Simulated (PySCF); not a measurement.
## What a change does: NMR shielding calculation on C₃H₇NSSi

System: C₃H₇NSSi.
Method of run A: GIAO PBE0/6-31G NMR shielding, non-relativistic, gas phase (PySCF 2.14.0).

The geometry comes from this level: PBE0-D3(BJ)/def2-SVP. Text and figures count atoms from 1; the logs count them from 0 in places.

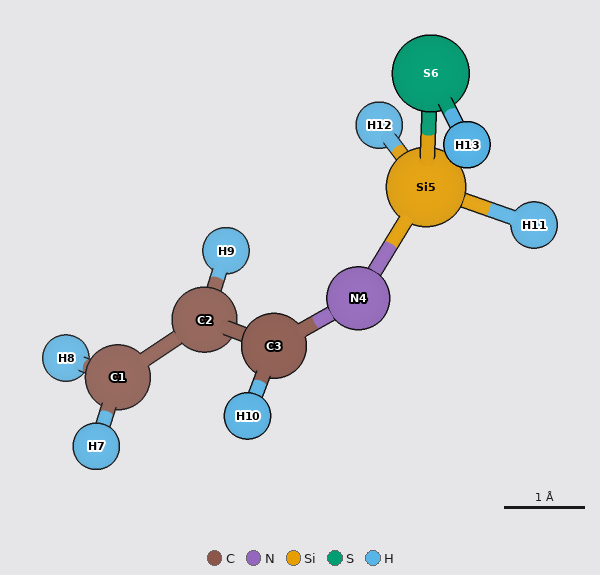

Figure 1. The structure (ball-and-stick view, seen at a tilt; atoms are numbered from 1 in the order of the input).

Input file, run A:
```
{"job": {"kind": "nmr", "xc": "PBE0", "basis": "6-31G", "pop": true}, "charge": 0, "multiplicity": 1}
C      2.744771     0.058273     0.169030
C      1.437331    -0.203205     0.049448
C      0.548882     0.653421    -0.741280
N     -0.695379     0.504252    -0.940172
Si    -1.877576    -0.643883    -0.398077
S     -3.377938     0.426083     0.693731
H      3.190792     0.928073    -0.324937
H      3.410564    -0.577597     0.757165
H      0.993118    -1.073814     0.544036
H      1.056674     1.522918    -1.207814
H     -2.420716    -1.281832    -1.630216
H     -1.445824    -1.712100     0.560788
H     -3.552520     1.351554    -0.275828
```

The first line tells a small driver script what to run in PySCF; the rest is the geometry in Å.

Launched with:
```bash
OMP_NUM_THREADS=1 python <driver script> task.json out
```

Hardware: 1 CPU thread, shared host.

Output (run A):
```
coarse grid: 11912 points
cycle   1  E = -860.3432835623  dE =  6.644e-01  |g| = 4.369e-01  |ddm| = 3.512e+00
cycle   2  E = -860.2860769981  dE =  5.721e-02  |g| = 6.802e-01  |ddm| = 1.523e+00
cycle   3  E = -860.3958239197  dE = -1.097e-01  |g| = 1.410e-01  |ddm| = 9.269e-01
cycle   4  E = -860.4013119473  dE = -5.488e-03  |g| = 2.808e-02  |ddm| = 2.168e-01
cycle   5  E = -860.4015134916  dE = -2.015e-04  |g| = 1.164e-02  |ddm| = 5.045e-02
cycle   6  E = -860.4015503660  dE = -3.687e-05  |g| = 2.869e-03  |ddm| = 1.487e-02
cycle   7  E = -860.4015527452  dE = -2.379e-06  |g| = 6.521e-04  |ddm| = 4.227e-03
final grid: 105896 points
cycle   8  E = -860.3321308238  dE = -1.476e-05  |g| = 6.111e-03  |ddm| = 2.506e-02
cycle   9  E = -860.3321250722  dE =  5.752e-06  |g| = 7.749e-03  |ddm| = 1.852e-02
cycle  10  E = -860.3321409815  dE = -1.591e-05  |g| = 1.989e-03  |ddm| = 1.141e-02
cycle  11  E = -860.3321420125  dE = -1.031e-06  |g| = 1.286e-04  |ddm| = 2.361e-03
cycle  12  E = -860.3321420157  dE = -3.252e-09  |g| = 6.825e-05  |ddm| = 2.466e-04
cycle  13  E = -860.3321420171  dE = -1.358e-09  |g| = 2.033e-05  |ddm| = 8.876e-05
cycle  14  E = -860.3321420172  dE = -9.845e-11  |g| = 5.895e-06  |ddm| = 2.511e-05
converged SCF energy = -860.3321420172

GIAO shielding tensors (ppm)
atom      isotropic    diamagn.    paramagn.     s11        s22        s33       span
  0 C       67.759     257.679    -189.919    -39.513     62.955    179.836    219.350
  1 C       68.812     258.873    -190.061    -35.690     74.583    167.542    203.232
  2 C       35.341     251.308    -215.967    -43.255     20.067    129.212    172.467
  3 N      -88.497     335.194    -423.691   -432.165    -97.314    263.988    696.153
  4 Si     449.910     881.280    -431.369    392.629    460.264    496.838    104.210
  5 S      759.092    1056.537    -297.444    660.197    722.967    894.114    233.917
  6 H       26.453      30.401      -3.949     23.094     26.493     29.772      6.678
  7 H       26.183      29.330      -3.146     23.563     26.490     28.497      4.934
  8 H       25.876      32.394      -6.518     22.925     23.989     30.713      7.788
  9 H       23.436      29.454      -6.018     21.354     23.656     25.299      3.945
 10 H       27.065      29.310      -2.244     23.438     24.749     33.009      9.571
 11 H       27.009      29.260      -2.251     22.717     25.169     33.141     10.424
 12 H       32.286      30.702       1.584     24.927     29.383     42.547     17.620
```

Run B used a changed input.

The two runs side by side:

| quantity | run A | run B |
| --- | --- | --- |
| outcome | converged | converged |
| total energy (hartree) | −860.332142 | −850.586806 |
| HOMO (eV) | −6.92 | −3.66 |
| LUMO (eV) | −1.71 | 1.44 |
| dipole moment (D) | 3.53 | 1.36 |
| shielding of C1 (ppm) | 67.8 | 122.2 |
| shielding of C2 (ppm) | 68.8 | 126.5 |
| shielding of C3 (ppm) | 35.3 | 111.1 |
| shielding of N4 (ppm) | −88.5 | −21.2 |
| shielding of Si5 (ppm) | 449.9 | 545.3 |
| shielding of S6 (ppm) | 759.1 | 905.6 |
| shielding of H11 (ppm) | 27.1 | 29.5 |
| SCF iterations | 14 | 13 |
| basis functions | 76 | 45 |
| wall time (shared host) | 7.9 s | 3.9 s |

Which change of the input explains these differences?

The change (lines with − go, lines with + come):
```diff
-"basis": "6-31G"
+"basis": "STO-3G"
```

The total energy of run B is 6115.3 kcal/mol higher, which measures the change of settings and not a stability. The HOMO goes from −6.92 to −3.66 eV. The LUMO goes from −1.71 to 1.44 eV. The dipole moment goes from 3.53 to 1.36 D. Of all shieldings, the largest change is that of S6, by +146.5 ppm. The SCF takes 13 iterations against 14. The basis functions go from 76 to 45.

Output (run B):
```
coarse grid: 11912 points
cycle   1  E = -850.4948961932  dE =  3.983e-01  |g| = 5.570e-01  |ddm| = 4.662e+00
cycle   2  E = -850.3315283740  dE =  1.634e-01  |g| = 9.553e-01  |ddm| = 2.008e+00
cycle   3  E = -850.6098828251  dE = -2.784e-01  |g| = 1.122e-01  |ddm| = 1.237e+00
cycle   4  E = -850.6145131567  dE = -4.630e-03  |g| = 3.387e-02  |ddm| = 2.373e-01
cycle   5  E = -850.6148496590  dE = -3.365e-04  |g| = 1.347e-02  |ddm| = 5.557e-02
cycle   6  E = -850.6149034348  dE = -5.378e-05  |g| = 2.553e-03  |ddm| = 1.758e-02
cycle   7  E = -850.6149055441  dE = -2.109e-06  |g| = 4.427e-04  |ddm| = 3.835e-03
final grid: 105896 points
cycle   8  E = -850.5868027806  dE = -7.315e-06  |g| = 2.645e-03  |ddm| = 1.298e-02
cycle   9  E = -850.5868031814  dE = -4.008e-07  |g| = 2.654e-03  |ddm| = 8.791e-03
cycle  10  E = -850.5868052966  dE = -2.115e-06  |g| = 1.031e-03  |ddm| = 4.663e-03
cycle  11  E = -850.5868056243  dE = -3.276e-07  |g| = 7.151e-05  |ddm| = 1.316e-03
cycle  12  E = -850.5868056258  dE = -1.494e-09  |g| = 2.534e-05  |ddm| = 1.186e-04
cycle  13  E = -850.5868056259  dE = -1.276e-10  |g| = 1.415e-05  |ddm| = 4.192e-05
converged SCF energy = -850.5868056259

GIAO shielding tensors (ppm)
atom      isotropic    diamagn.    paramagn.     s11        s22        s33       span
  0 C      122.215     252.765    -130.551     32.277    122.191    212.176    179.899
  1 C      126.520     255.488    -128.968     33.668    134.384    211.509    177.841
  2 C      111.060     254.316    -143.256     25.697    129.381    178.102    152.405
  3 N      -21.212     316.561    -337.773   -488.772     38.958    386.179    874.951
  4 Si     545.285     869.670    -324.385    475.514    550.572    609.769    134.255
  5 S      905.555    1043.448    -137.893    759.130    899.662   1057.872    298.742
  6 H       27.005      30.870      -3.866     24.033     25.906     31.076      7.043
  7 H       26.774      29.941      -3.168     24.524     26.035     29.761      5.237
  8 H       26.723      34.486      -7.763     24.169     24.310     31.691      7.521
  9 H       23.898      32.108      -8.210     22.564     23.000     26.130      3.566
 10 H       29.545      30.447      -0.901     25.974     26.835     35.827      9.853
 11 H       29.477      32.676      -3.199     25.292     27.166     35.973     10.681
 12 H       34.043      31.338       2.705     25.817     31.903     44.409     18.592
```

Hardware for the timed runs behind this: one thread of Arm Neoverse V1. The machines were shared with other jobs.
